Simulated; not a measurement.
# LaP: crystal structure

LaP, cubic, space group Pm3̄m (No. 221); a = 3.641 Å. The picture shows the structure after relaxing cell and atoms with PBE.

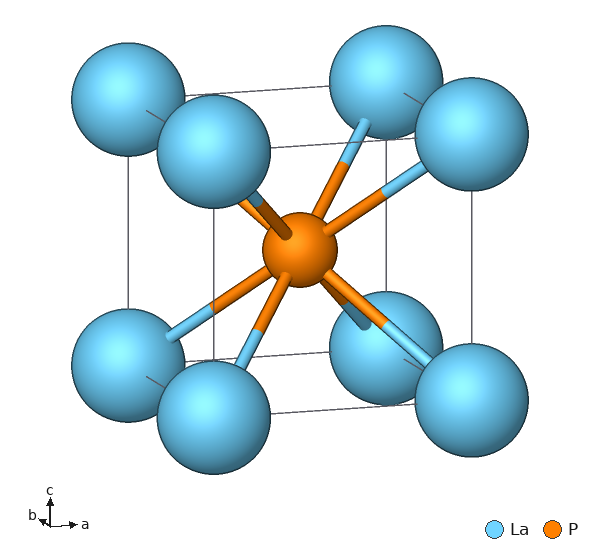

The picture shows more atoms than one cell owns: a corner is shared by eight cells, an edge by four and a face by two. That gives:

```
element        place  drawn  share of each  atoms
     La  at a corner      8            1/8      1
      P       inside      1              1      1
```

So the cell holds 1 La and 1 P, which is one formula unit of LaP.

Its volume is 48.29 Å³ and the atoms in it weigh 169.88 u, so the density is 169.88 × 1.6605 / 48.29 = 5.84 g/cm³.

This arrangement was built for the calculation; it isn't taken from a measured crystal.

The run (cell relaxation, PBE, LaP, 2 atoms, k-mesh 12×12×12, cutoff 420 eV) took 3.7 s on 4 threads of Arm Neoverse V2, shared host.
